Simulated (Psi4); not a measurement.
## Run report: CH2AlN, energy and gradient calculation

CH2AlN, computed with PBE/def2-TZVPP, RKS (Psi4 1.11).

The geometry comes from this level: PBE0-D4/def2-TZVP.

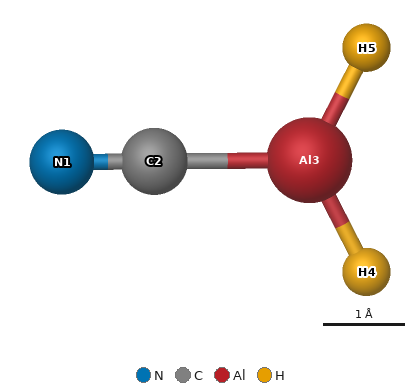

Figure 1. The structure (ball-and-stick view, seen on its broad side; atoms are numbered from 1 in the order of the input). Sticks mark near contacts.

Key numbers:

| quantity | value |
| --- | --- |
| outcome | converged |
| total energy | −336.252034 hartree |
| basis functions | 132 |
| largest force | 1.548 eV/Å |
| HOMO | −7.95 eV |
| LUMO | −3.36 eV |
| dipole moment | 3.27 D |
| hardware | 1 thread of AMD EPYC (Zen 3), 64 GiB of memory available, shared host |
| wall time | 12 s |
| peak memory | 0.57 GiB |

The input (calc.py):
```python
import psi4

psi4.set_memory(1600000000)
psi4.set_num_threads(1)
psi4.set_output_file('output.dat', False)

molecule = psi4.geometry("""
N      1.382300    -1.346000     1.394200
C      0.714200    -0.698000     0.711800
Al    -0.407200     0.390000    -0.434600
H     -1.629700    -0.322900    -1.120200
H     -0.009700     1.903200    -0.592600
symmetry c1
""")

psi4.set_options(dict(basis='def2-TZVPP', scf_type='df'))

result, w = psi4.gradient('PBE', molecule=molecule, return_wfn=True)
print('gradient / Eh bohr^-1')
print(result.np.round(6))
print(f'energy = {w.energy():.10f} Eh')
for k, v in sorted(psi4.core.scalar_variables().items()):
    print(f'{k:45s} {v:18.10f}')
```

Run as:
```bash
python calc.py
```

The program's output:
```
Psi4 1.11 release

gradient() will perform analytic gradient computation.

   => Loading Basis Set <=

    Name: DEF2-TZVPP
    Role: ORBITAL
    Keyword: BASIS

         ---------------------------------------------------------
                                   SCF
                              RKS Reference
                        1 Threads,   1525 MiB Core
         ---------------------------------------------------------

  ==> Geometry <==

    Molecular point group: c1
    Full point group: C1

    Geometry (in Angstrom), charge = 0, multiplicity = 1:

       Center              X                  Y                   Z               Mass
    ------------   -----------------  -----------------  -----------------  -----------------
         N            1.104342448041    -1.071298190028     1.128522969997    14.003074004430
         C            0.436242448041    -0.423298190028     0.446122969997    12.000000000000
         AL          -0.685157551959     0.664701809972    -0.700277030003    26.981538530000
         H           -1.907657551959    -0.048198190028    -1.385877030003     1.007825032230
         H           -0.287657551959     2.177901809972    -0.858277030003     1.007825032230

  Running in c1 symmetry.

  Rotational constants: A =      4.25710  B =      0.16386  C =      0.15779 [cm^-1]
  Rotational constants: A = 127624.57772  B =   4912.52526  C =   4730.44117 [MHz]
  Nuclear repulsion =   69.014155576228063

  Charge       = 0
  Multiplicity = 1
  Electrons    = 28
  Nalpha       = 14
  Nbeta        = 14

  ==> Algorithm <==

  SCF Algorithm Type is DF.
  DIIS enabled.
  MOM disabled.
  Fractional occupation disabled.
  Guess Type is SAD.
  Energy threshold   = 1.00e-08
  Density threshold  = 1.00e-08
  Integral threshold = 1.00e-12

  ==> Primary Basis <==

  Basis Set: DEF2-TZVPP
    Blend: DEF2-TZVPP
    Number of shells: 48
    Number of basis functions: 132
    Number of Cartesian functions: 150
    Spherical Harmonics?: true
    Max angular momentum: 3

  ==> DFT Potential <==

   => LibXC <=

    Version 7.1.2

   => Composite Functional: PBE <=

    PBE GGA Exchange-Correlation Functional

    Deriv               =              1
    GGA                 =           TRUE
    Meta                =          FALSE

    Exchange Hybrid     =          FALSE
    MP2 Hybrid          =          FALSE

   => Exchange Functionals <=

    1.0000     XC_GGA_X_PBE

   => Correlation Functionals <=

    1.0000     XC_GGA_C_PBE

   => LibXC Density Thresholds  <==

    XC_GGA_C_PBE:  1.00E-12
    XC_GGA_X_PBE:  1.00E-15

   => Molecular Quadrature <=

    Radial Scheme          =       TREUTLER
    Pruning Scheme         =           NONE
    Nuclear Scheme         =       TREUTLER

    Blocking Scheme        =         OCTREE
    BS radius alpha        =              1
    Pruning alpha          =              1
    Radial Points          =             75
    Spherical Points       =            302
    Total Points           =         109473
    Total Blocks           =            870
    Max Points             =            256
    Max Functions          =            130
    Weights Tolerance      =       1.00E-15

   => Loading Basis Set <=

    Name: (DEF2-TZVPP AUX)
    Role: JKFIT
    Keyword: DF_BASIS_SCF

  ==> Integral Setup <==

  DFHelper Memory: AOs need 0.044 GiB; user supplied 0.800 GiB.
  SCF_SUBTYPE=INCORE selected. In-core MEM_DF algorithm will be used.
  Using in-core AOs.

  ==> MemDFJK: Density-Fitted J/K Matrices <==

    J tasked:                   Yes
    K tasked:                    No
    wK tasked:                   No
    Memory [MiB]:               819
    Algorithm:                 Core
    Schwarz Cutoff:           1E-12
    Mask sparsity (%):       3.8223
    Fitting Condition:        1E-10

   => Auxiliary Basis Set <=

  Basis Set: (DEF2-TZVPP AUX)
    Blend: DEF2-UNIVERSAL-JKFIT
    Number of shells: 100
    Number of basis functions: 316
    Number of Cartesian functions: 377
    Spherical Harmonics?: true
    Max angular momentum: 4

  Cached 100.0% of DFT collocation blocks in 0.317 [GiB].

  Minimum eigenvalue in the overlap matrix is 4.9659212641E-04.
  Reciprocal condition number of the overlap matrix is 8.9246791612E-05.
    Using symmetric orthogonalization.

  ==> Pre-Iterations <==

  SCF Guess: Superposition of Atomic Densities via on-the-fly atomic UHF (no occupation information).

   -------------------------
    Irrep   Nso     Nmo
   -------------------------
     A        132     132
   -------------------------
    Total     132     132
   -------------------------

  ==> Iterations <==

                           Total Energy        Delta E     RMS |[F,P]|

   @DF-RKS iter SAD:  -335.56183043220733   -3.35562e+02   0.00000e+00
   @DF-RKS iter   1:  -336.02168359802982   -4.59853e-01   5.20019e-03 ADIIS/DIIS
   @DF-RKS iter   2:  -335.25091587155703    7.70768e-01   9.62106e-03 ADIIS/DIIS
   @DF-RKS iter   3:  -336.12740579785077   -8.76490e-01   3.79153e-03 ADIIS/DIIS
   @DF-RKS iter   4:  -336.21953504574481   -9.21292e-02   2.06557e-03 ADIIS/DIIS
   @DF-RKS iter   5:  -336.25129719487859   -3.17621e-02   3.10464e-04 ADIIS/DIIS
   @DF-RKS iter   6:  -336.25195957631433   -6.62381e-04   9.02188e-05 DIIS
   @DF-RKS iter   7:  -336.25203383633891   -7.42600e-05   8.01531e-06 DIIS
   @DF-RKS iter   8:  -336.25203436759568   -5.31257e-07   1.09674e-06 DIIS
   @DF-RKS iter   9:  -336.25203437870141   -1.11057e-08   2.96779e-07 DIIS
   @DF-RKS iter  10:  -336.25203437952973   -8.28322e-10   4.67551e-08 DIIS
   @DF-RKS iter  11:  -336.25203437955253   -2.27942e-11   7.02413e-09 DIIS
  Energy and wave function converged.

  ==> Post-Iterations <==

   Electrons on quadrature grid:
      Ntotal   =   28.0000015090 ; deviation = 1.509e-06

    Orbital Energies [Eh]
    ---------------------

    Doubly Occupied:

       1A    -55.410221     2A    -13.990032     3A     -9.900276
       4A     -3.970588     5A     -2.579326     6A     -2.570049
       7A     -2.567834     8A     -0.826343     9A     -0.465873
      10A     -0.357593    11A     -0.322514    12A     -0.319725
      13A     -0.304233    14A     -0.292119

    Virtual:

      15A     -0.123327    16A     -0.044828    17A     -0.013249
      18A     -0.005873    19A     -0.002886    20A      0.053601
      21A      0.085743    22A      0.095029    23A      0.115169
      24A      0.155181    25A      0.163635    26A      0.193024
      27A      0.209214    28A      0.236217    29A      0.242603
      30A      0.275474    31A      0.290347    32A      0.307534
      33A      0.310995    34A      0.384337    35A      0.397422
      36A      0.409269    37A      0.458968    38A      0.473781
      39A      0.523893    40A      0.588636    41A      0.607672
      42A      0.629511    43A      0.634668    44A      0.646559
      45A      0.667127    46A      0.667237    47A      0.693035
      48A      0.741941    49A      0.745372    50A      0.806259
      51A      0.812783    52A      0.835078    53A      0.900618
      54A      0.917490    55A      1.019061    56A      1.029381
      57A      1.045156    58A      1.127649    59A      1.177440
      60A      1.193675    61A      1.207881    62A      1.239772
      63A      1.309311    64A      1.320956    65A      1.384090
      66A      1.394079    67A      1.403047    68A      1.490294
      69A      1.613108    70A      1.666559    71A      1.777579
      72A      1.811965    73A      1.829506    74A      2.068768
      75A      2.194780    76A      2.288905    77A      2.343463
      78A      2.355697    79A      2.484740    80A      2.575800
      81A      2.583420    82A      2.669691    83A      2.714420
      84A      2.748234    85A      2.906492    86A      2.913774
      87A      2.927455    88A      2.942596    89A      2.949508
      90A      3.087927    91A      3.092245    92A      3.135723
      93A      3.171150    94A      3.187623    95A      3.189929
      96A      3.238634    97A      3.242657    98A      3.257222
      99A      3.281416   100A      3.364846   101A      3.409951
     102A      3.445213   103A      3.490225   104A      3.559752
     105A      3.595326   106A      3.741232   107A      3.823327
     108A      3.843845   109A      3.864664   110A      3.869586
     111A      3.871639   112A      3.903631   113A      4.044286
     114A      4.149567   115A      4.310489   116A      4.364293
     117A      4.377206   118A      4.459219   119A      4.494746
     120A      4.498306   121A      4.839682   122A      4.872095
     123A      5.301511   124A      5.361495   125A      5.414858
     126A      5.698004   127A      8.478936   128A      8.974433
     129A      9.316759   130A      9.368902   131A     22.428197
     132A     31.668422

    Final Occupation by Irrep:
              A
    DOCC [    14 ]
    NA   [    14 ]
    NB   [    14 ]

  @DF-RKS Final Energy:  -336.25203437955253

   => Energetics <=

    Nuclear Repulsion Energy =             69.0141555762280632
    One-Electron Energy =                -600.4234497897372194
    Two-Electron Energy =                 226.5496919633442872
    DFT Exchange-Correlation Energy =     -31.3924321293876680
    Empirical Dispersion Energy =           0.0000000000000000
    VV10 Nonlocal Energy =                  0.0000000000000000
    Total Energy =                       -336.2520343795525264

Computation Completed

Properties will be evaluated at   0.000000,   0.000000,   0.000000 [a0]

Properties computed using the SCF density matrix

 Multipole Moments:

 ------------------------------------------------------------------------------------
     Multipole            Electronic (a.u.)      Nuclear  (a.u.)        Total (a.u.)
 ------------------------------------------------------------------------------------

 L = 1.  Multiply by 2.5417464519 to convert [e a0] to [Debye]
 Dipole X            :          0.6816561           -1.4258200           -0.7441639
 Dipole Y            :         -0.6611856            1.3831863            0.7220007
 Dipole Z            :          0.6973191           -1.4576532           -0.7603340
 Magnitude           :                                                    1.2857577

 ------------------------------------------------------------------------------------

	total time  =          8 seconds =       0.13 minutes

         ------------------------------------------------------------
                                   SCF GRAD
         ------------------------------------------------------------

  ==> Geometry <==

    Molecular point group: c1
    Full point group: C1

    Geometry (in Angstrom), charge = 0, multiplicity = 1:

       Center              X                  Y                   Z               Mass
    ------------   -----------------  -----------------  -----------------  -----------------
         N            1.104342448041    -1.071298190028     1.128522969997    14.003074004430
         C            0.436242448041    -0.423298190028     0.446122969997    12.000000000000
         AL          -0.685157551959     0.664701809972    -0.700277030003    26.981538530000
         H           -1.907657551959    -0.048198190028    -1.385877030003     1.007825032230
         H           -0.287657551959     2.177901809972    -0.858277030003     1.007825032230

  Nuclear repulsion =   69.014155576228063

  ==> Basis Set <==

  Basis Set: DEF2-TZVPP
    Blend: DEF2-TZVPP
    Number of shells: 48
    Number of basis functions: 132
    Number of Cartesian functions: 150
    Spherical Harmonics?: true
    Max angular momentum: 3

  ==> DFJKGrad: Density-Fitted SCF Gradients <==

    Gradient:                    1
    J tasked:                  Yes
    K tasked:                   No
    wK tasked:                  No
    Integrals threads:           1
    Memory [MiB]:             1144
    Schwarz Cutoff:          1E-12
    Fitting Condition:       1E-10

   => Auxiliary Basis Set <=

  Basis Set: (DEF2-TZVPP AUX)
    Blend: DEF2-UNIVERSAL-JKFIT
    Number of shells: 100
    Number of basis functions: 316
    Number of Cartesian functions: 377
    Spherical Harmonics?: true
    Max angular momentum: 4

  ==> DFT Potential <==

   => LibXC <=

    Version 7.1.2

   => Composite Functional: PBE <=

    PBE GGA Exchange-Correlation Functional

    Deriv               =              1
    GGA                 =           TRUE
    Meta                =          FALSE

    Exchange Hybrid     =          FALSE
    MP2 Hybrid          =          FALSE

   => Exchange Functionals <=

    1.0000     XC_GGA_X_PBE

   => Correlation Functionals <=

    1.0000     XC_GGA_C_PBE

   => LibXC Density Thresholds  <==

    XC_GGA_C_PBE:  1.00E-12
    XC_GGA_X_PBE:  1.00E-15

   => Molecular Quadrature <=

    Radial Scheme          =       TREUTLER
    Pruning Scheme         =           NONE
    Nuclear Scheme         =       TREUTLER

    Blocking Scheme        =         OCTREE
    BS radius alpha        =              1
    Pruning alpha          =              1
    Radial Points          =             75
    Spherical Points       =            302
    Total Points           =         109473
    Total Blocks           =            870
    Max Points             =            256
    Max Functions          =            130
    Weights Tolerance      =       1.00E-15

  -Total Gradient:
     Atom            X                  Y                   Z
    ------   -----------------  -----------------  -----------------
       1       -0.017422463270     0.016901563029    -0.017801791750
       2        0.016217428884    -0.015738954862     0.016573572337
       3       -0.000193216738     0.000198177022    -0.000198780710
       4        0.001950076609     0.001051759364     0.001116978304
       5       -0.000564830194    -0.002399926123     0.000296696163

	total time  =          2 seconds =       0.03 minutes
```

Standard output:
```
gradient / Eh bohr^-1
[[-0.017422  0.016902 -0.017802]
 [ 0.016217 -0.015739  0.016574]
 [-0.000193  0.000198 -0.000199]
 [ 0.00195   0.001052  0.001117]
 [-0.000565 -0.0024    0.000297]]
energy = -336.2520343796 Eh
CURRENT ENERGY                                   -336.2520343796
CURRENT REFERENCE ENERGY                         -336.2520343796
DD SOLVATION ENERGY                                 0.0000000000
DFT FUNCTIONAL TOTAL ENERGY                      -336.2520343796
DFT TOTAL ENERGY                                 -336.2520343796
DFT VV10 ENERGY                                     0.0000000000
DFT XC ENERGY                                     -31.3924321294
GRID ELECTRONS ALPHA                               14.0000007545
GRID ELECTRONS BETA                                14.0000007545
GRID ELECTRONS TOTAL                               28.0000015090
NUCLEAR REPULSION ENERGY                           69.0141555762
ONE-ELECTRON ENERGY                              -600.4234497897
PCM POLARIZATION ENERGY                             0.0000000000
PE ENERGY                                           0.0000000000
SCF ITERATION ENERGY                             -336.2520343796
SCF ITERATIONS                                     11.0000000000
SCF TOTAL ENERGY                                 -336.2520343796
TWO-ELECTRON ENERGY                               226.5496919633
XC GRID RADIAL POINTS                              75.0000000000
XC GRID SPHERICAL POINTS                          302.0000000000
XC GRID TOTAL POINTS                           109473.0000000000
```

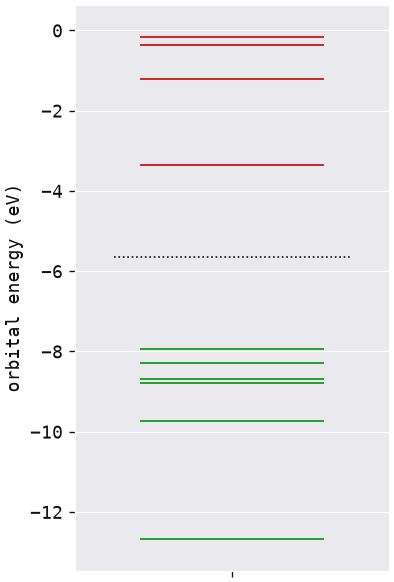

Figure 2. Orbital energies near the frontier; the dotted line parts filled from empty levels, and levels within 0.02 eV of each other stand side by side. Highest filled −7.95 eV, lowest empty −3.36 eV, 4.59 eV apart.
